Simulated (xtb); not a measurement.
**GFN2-xTB run of CH5BrSSi (SMILES CS[SiH2]Br)**

Aim: a geometry optimisation of CH5BrSSi. 

The calculation is run with xtb 6.7.1.

9 further runs of the same task are left out: 9 set aside as unsound or not needed.

**1. The structure to begin with**

CH5BrSSi has 9 atoms, charge 0, and is taken as a singlet. As SMILES, `CS[SiH2]Br`. Geometry: relaxed at GFN2-xTB. This is one conformer, not always the lowest. The run starts from this shape.

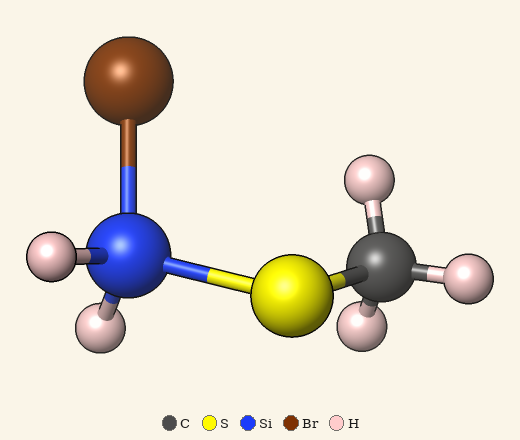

Viewed from a chosen angle; carbon dark grey, sulfur yellow, silicon blue, bromine brown, hydrogen pink.

**2. A structure relaxation at GFN2-xTB**

Input file .CHRG:

```
0
```

Input file .UHF:

```
0
```

Input file coord:

```
$coord
     -1.530640366424      2.245372581280      1.052671937723  c
      0.683910781763      1.918147605540     -1.564145210614  s
      1.422075600565     -2.048349735527     -1.455504855709  si
      2.682711898302     -3.174834375678      2.378088047013  br
     -0.687387877833      1.526199510032      2.781639060927  h
     -1.905675413118      4.251108992697      1.243213022869  h
     -3.271815120393      1.246671221677      0.620888415507  h
      3.486488008151     -2.482703285272     -3.183678293941  h
     -0.879686408275     -3.481612514749     -1.873191021035  h
$end
```

Command:

```bash
$ xtb coord --opt vtight --gfn 2 -P 1 | tee xtb.out
```

Log:

```text
* xtb version 6.7.1
[...]
          :  # basis functions                  39          :
[...]
          :  # electrons                        26          :
[...]
          :  Hamiltonian                  GFN2-xTB          :
[...]
          :  net charge                          0          :
          :  unpaired electrons                  0          :
[...]
   *** convergence criteria satisfied after 16 iterations ***
[...]
   *** GEOMETRY OPTIMIZATION CONVERGED AFTER 10 ITERATIONS ***
[...]
   *** convergence criteria satisfied after 3 iterations ***
[...]
         ::                     SUMMARY                     ::
         :::::::::::::::::::::::::::::::::::::::::::::::::::::
         :: total energy             -13.816739688749 Eh    ::
         :: gradient norm              0.000132344929 Eh/a0 ::
         :: HOMO-LUMO gap              4.161613913317 eV    ::
         ::.................................................::
         :: SCC energy               -13.913485825135 Eh    ::
         :: -> isotropic ES            0.024818769804 Eh    ::
         :: -> anisotropic ES         -0.002317065688 Eh    ::
         :: -> anisotropic XC         -0.010448988060 Eh    ::
         :: -> dispersion             -0.006935760342 Eh    ::
         :: repulsion energy           0.096746136386 Eh    ::
         :: add. restraining           0.000000000000 Eh    ::
         :: total charge              -0.000000000000 e     ::
         :::::::::::::::::::::::::::::::::::::::::::::::::::::
[...]
        13        2.0000           -0.3878427             -10.5537 (HOMO)
        14                         -0.2349062              -6.3921 (LUMO)
[...]
     #   Z          covCN         q      C6AA      α(0)
     1   6 c        3.745    -0.041    21.369     6.594
     2  16 s        1.850    -0.324   155.159    20.965
     3  14 si       3.550     0.526    98.413    19.109
     4  35 br       0.833    -0.187   189.983    22.223
     5   1 h        0.925     0.058     2.220     2.330
     6   1 h        0.925     0.062     2.179     2.308
     7   1 h        0.925     0.044     2.392     2.419
     8   1 h        0.923    -0.072     4.663     3.377
     9   1 h        0.921    -0.066     4.518     3.324
[...]
     #   Z sym  total        # sym  WBO       # sym  WBO       # sym  WBO
 ---------------------------------------------------------------------------
     1   6 c    3.975 --     2 s    1.005     7 h    0.988     5 h    0.984
                             6 h    0.982
     2  16 s    2.147 --     1 c    1.005     3 si   0.986
     3  14 si   3.878 --     4 br   1.127     2 s    0.986     8 h    0.875
                             9 h    0.871
     4  35 br   1.257 --     3 si   1.127
     5   1 h    0.997 --     1 c    0.984
     6   1 h    0.996 --     1 c    0.982
     7   1 h    0.998 --     1 c    0.988
     8   1 h    0.995 --     3 si   0.875
     9   1 h    0.996 --     3 si   0.871
 ---------------------------------------------------------------------------
[...]
molecular dipole:
                 x           y           z       tot (Debye)
 q only:       -0.396      -0.380      -0.122
   full:       -0.938      -0.012      -1.229       3.930
molecular quadrupole (traceless):
[...]
          | TOTAL ENERGY              -13.816739688749 Eh   |
          | GRADIENT NORM               0.000132344929 Eh/α |
          | HOMO-LUMO GAP               4.161613913317 eV   |
           -------------------------------------------------
[...]
```

Standard error:

```text
normal termination of xtb
```

Run time: 0.27 s. Hardware: 1 thread of Intel Xeon at 2.50GHz (Skylake/Cascade Lake), shared host.

Step by step:

| step | energy from the first frame kept (eV) |
| --- | --- |
| 0 | 0.0000 |
| 1 | 0.0000 |
| 2 | -0.0001 |
| 3 | -0.0002 |
| 4 | -0.0003 |
| 5 | -0.0004 |
| 6 | -0.0004 |
| 7 | -0.0004 |
| 8 | -0.0004 |
| 9 | -0.0004 |

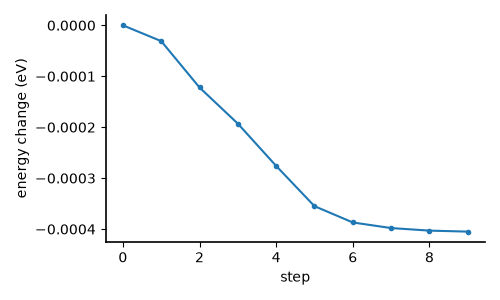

Energy along the run.

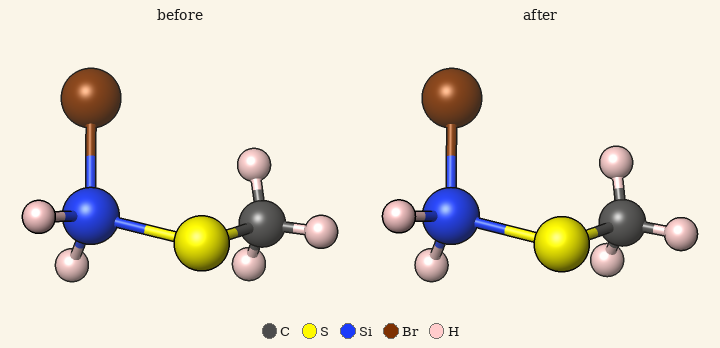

Before and after, at one scale.

After the run. Bond lengths: C1–S2 1.822 Å, S2–Si3 2.136 Å, Si3–Br4 2.217 Å, C1–H5 1.087 Å, C1–H6 1.085 Å, C1–H7 1.086 Å, Si3–H8 1.443 Å, Si3–H9 1.452 Å. Some angles: C1–S2–Si3 100.9°, S2–Si3–Br4 110.1°, S2–C1–H5 109.9°, S2–C1–H6 106.4°, S2–C1–H7 109.9°, S2–Si3–H8 106.3°, S2–Si3–H9 110.8°, Br4–Si3–H8 107.9°, Br4–Si3–H9 104.5°, H5–C1–H6 109.9°.

**3. Outcome**

At GFN2-xTB:

| quantity | value |
| --- | --- |
| total energy at the end | -13.81674 Eh |
| dipole moment | 3.93 D |
| HOMO energy | -10.55 eV |
| LUMO energy | -6.39 eV |
| HOMO–LUMO gap | 4.16 eV |
| dispersion energy | -18.21 kJ/mol |
| mean polarisability (D4 model) | 82.6 bohr³ |

At the final geometry: Bond lengths: C1–S2 1.822 Å, S2–Si3 2.136 Å, Si3–Br4 2.217 Å, C1–H5 1.087 Å, C1–H6 1.085 Å, C1–H7 1.086 Å, Si3–H8 1.443 Å, Si3–H9 1.452 Å. Some angles: C1–S2–Si3 100.9°, S2–Si3–Br4 110.1°, S2–C1–H5 109.9°, S2–C1–H6 106.4°, S2–C1–H7 109.9°, S2–Si3–H8 106.3°, S2–Si3–H9 110.8°, Br4–Si3–H8 107.9°, Br4–Si3–H9 104.5°, H5–C1–H6 109.9°. The optimisation took 10 steps and changed the energy by -0.000 eV. Mulliken charges run from -0.32 on S2 to +0.53 on Si3.
